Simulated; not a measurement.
# Calculations on Si2H7Cl

### Relaxation

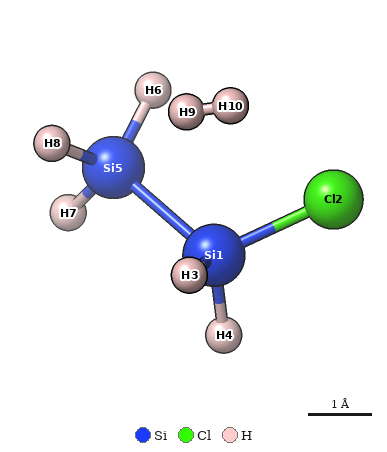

Starting structure of Si₂H₇Cl. Style: ball-and-stick. Shown from a free direction.

The run was meant to prepare an end point of a later path (reaction) calculation, from a guessed geometry; whether the relaxed structure still is that end point isn't judged here.

Method: RKS PBE-D4/6-31G*.

Input file:
```yaml
crystal:
  periodic: [false, false, false]
  atoms:
    - { symbol: Si, position_ang: [-0.103172, 0.192832, 0.035054] }
    - { symbol: Cl, position_ang: [-0.186771, 0.348188, 2.146307] }
    - { symbol: H, position_ang: [1.34017, 0.195565, -0.363668] }
    - { symbol: H, position_ang: [-0.758206, 1.429004, -0.501648] }
    - { symbol: Si, position_ang: [-1.163517, -1.762016, -0.757091] }
    - { symbol: H, position_ang: [-1.835428, -2.501168, 0.358801] }
    - { symbol: H, position_ang: [-2.167396, -1.423115, -1.817757] }
    - { symbol: H, position_ang: [-0.108789, -2.643676, -1.357022] }
    - { symbol: H, position_ang: [0.992048, -2.099264, 0.857636] }
    - { symbol: H, position_ang: [1.027261, -1.84415, 1.523988] }
basis:
  gaussian: { orbitals: "6-31G*" }
hamiltonian:
  xc: pbe
  dispersion: d4
relax:
  f_tol: 0.03
  max_steps: 50
```

Launched with:
```bash
dft run input.yaml --threads 1 --pin off --max-ram 2048MiB --backend cpu --events-out ev --progress --plain --runs-dir out
```

**Predict the outcome.**

The largest move after the best rigid fit is that of H9, 1.43 Å. By element the largest moves are H 1.43 Å, Cl 0.41 Å, Si 0.38 Å. Near-neighbour distances that change, for instance: H9–H10 0.714 → 0.751 Å, Si1–Cl2 2.119 → 2.094 Å, Si1–Si5 2.361 → 2.348 Å. Bond angles that change, for instance: Si1–Si5–H8 107.8° → 110.6°, Cl2–Si1–Si5 112.2° → 110.0°. Among other motions, groups turn about Si1–Si5 by about 50°. After 17 accepted moves (19 points after the start) the energy has fallen by 5.14 kcal/mol. The largest force component goes from 1.4 to 0.014 eV/Å. The line search rejected the trial steps at points 10, 11 of the run, counted from 0. The forces were under the threshold at step 5 (counted from 0), but the run went on from there. Cost: 51 s on 1 thread of Arm Neoverse V1, with other jobs on the host, peak memory 0.11 GiB.

Step by step:

```csv
step,"E − E(0), kcal/mol","largest force component, eV/Å",note
0,0.00,1.3789,
1,-2.74,0.1572,
2,-3.68,0.1421,
3,-4.16,0.0994,
4,-4.24,0.0726,
5,-4.34,0.0182,
6,-4.35,0.0325,
7,-4.36,0.0971,
8,-4.38,0.0572,
9,-4.44,0.0729,
10,-4.38,0.3042,rejected
11,-4.39,0.2153,rejected
12,-4.49,0.0180,
13,-4.60,0.0831,
14,-4.67,0.1824,
15,-4.79,0.1103,
16,-5.00,0.0090,
17,-5.02,0.1757,
18,-5.12,0.0971,
19,-5.14,0.0141,
```

Final geometry:

```xyz
10

Si   -0.3466    0.4429   -0.1227
Cl    0.1496    0.3415    1.9090
H     0.9026    0.7872   -0.8771
H    -1.3266    1.5658   -0.2886
Si   -1.2575   -1.6016   -0.8314
H    -2.4428   -1.9574    0.0149
H    -1.7006   -1.4641   -2.2605
H    -0.2356   -2.6934   -0.7389
H     1.7656   -3.0975    1.5334
H     1.5280   -2.4312    1.7865
```

After the run, drawn alike:

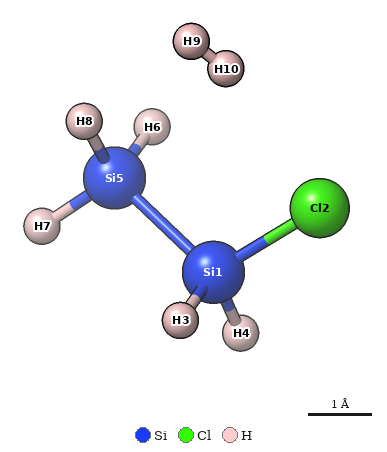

Limits of the set-up: the start holds two separate molecules, 2.5 Å apart at their closest, whose relative position is a soft coordinate.

### Relaxation

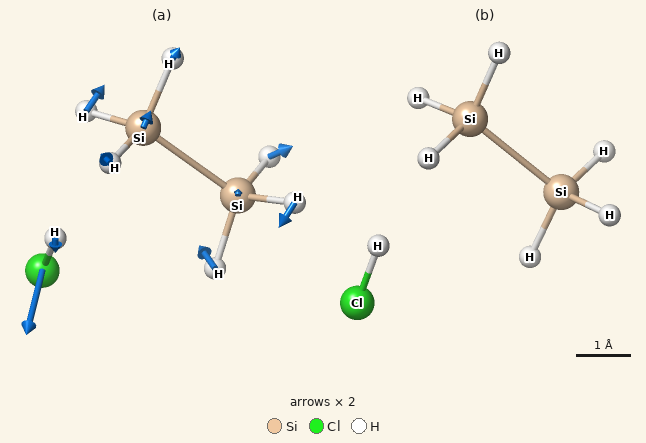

The structure of Si$_{2}$H$_{7}$Cl before (left) and after (right) a relaxation, at one scale. The blue arrows give the displacements, magnified 2 times.

A ball-and-stick model, seen at a tilt.

The run was meant to prepare an end point of a later path (reaction) calculation, from a guessed geometry; whether the relaxed structure still is that end point isn't judged here.

Computed with RKS PBE-D4/6-31G*. Settings: no spin polarisation; force threshold 0.03 eV/Å; at most 50 steps.

Q: Summarise the run.

A: The energy falls by 0.124 eV in 14 accepted moves (15 points after the start). Largest force component: 0.94 eV/Å at the start, 0.026 eV/Å at the end. The line search rejected the trial step at point 5 of the run, counted from 0. The forces were under the threshold at step 8 (counted from 0), but the run went on from there. The Cl atom moves most after the best rigid fit: 0.78 Å. Largest moves by element: Cl 0.78 Å, H 0.36 Å, Si 0.19 Å. Near-neighbour distances that change, for instance: Cl–H 1.341 → 1.303 Å, H–Si 1.479 → 1.510 Å, H–Si 1.505 → 1.501 Å. Bond angles that change, for instance: H–Si–Si 108.5° → 111.8°, Si–Si–H 112.6° → 110.3°, H–Si–Si 113.8° → 111.6°. The run took 40 s on 1 thread of Arm Neoverse V1, with other jobs on the host, peak memory 0.11 GiB.

### Path

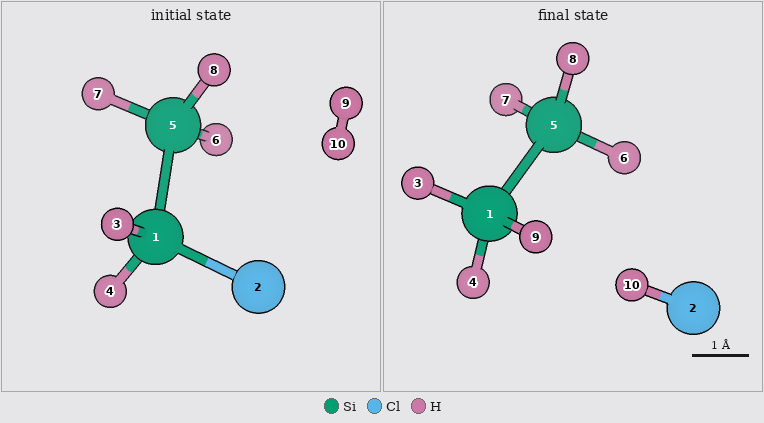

The two relaxed end points of a path for Si$_{2}$H$_{7}$Cl, made up at the start of Si2H5Cl and H₂. The picture is a ball-and-stick view, seen at a tilt.

Method: RKS PBE-D4/6-31G*.

Set-up: 9 movable images; climbing image; force threshold 0.03 eV/Å; iteration limit 60.

Start:
```xyz
10

Si   -0.3463    0.4439   -0.1113
Cl    0.1575    0.3266    1.9176
H     0.9003    0.7934   -0.8676
H    -1.3263    1.5686   -0.2648
Si   -1.2610   -1.5946   -0.8323
H    -2.4433   -1.9563    0.0157
H    -1.7094   -1.4458   -2.2587
H    -0.2393   -2.6875   -0.7521
H     1.7701   -3.1103    1.5095
H     1.5339   -2.4458    1.7687
```

End:
```xyz
10

Si    0.3771   -0.1263   -0.4435
Cl   -0.1940   -1.4874    3.3234
H     1.1904    0.2477   -1.6481
H    -0.2436    1.1137    0.1288
Si   -1.2422   -1.7457   -0.9533
H    -2.0487   -2.0758    0.2674
H    -2.1588   -1.2261   -2.0228
H    -0.5789   -2.9970   -1.4542
H     1.3430   -0.6620    0.5864
H     0.5919   -1.1489    2.3406
```

Predict the minimum-energy path and its barrier.

The highest point, image 6, lies 211.6 kJ/mol above the start and 141.3 kJ/mol above the end; the end is at +70.2 kJ/mol relative to the start. Breaking: H9–H10 (0.75 → 0.88 at the top → 1.97 Å), Si1–Cl2 (2.09 → 2.59 at the top → 4.05 Å). Forming: Cl2–H10 (3.10 → 1.81 at the top → 1.30 Å), Si1–H9 (4.44 → 1.75 at the top → 1.51 Å). The band is converged.

Energies of the converged images:

| image | path (Å) | E (kJ/mol) |
| --- | --- | --- |
| 0 | 0.00 | 0.0 |
| 1 | 1.02 | -0.2 |
| 2 | 2.04 | -0.2 |
| 3 | 3.06 | 0.4 |
| 4 | 4.08 | 13.4 |
| 5 | 5.10 | 93.5 |
| 6 | 6.12 | 211.6 |
| 7 | 6.95 | 100.2 |
| 8 | 7.79 | 71.9 |
| 9 | 8.62 | 70.0 |
| 10 | 9.46 | 70.2 |

The geometry at the top of the path:

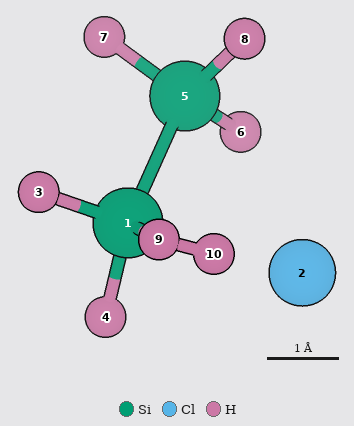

Limits of the set-up: the start holds two separate molecules, 3.1 Å apart at their closest, whose relative position is a soft coordinate.
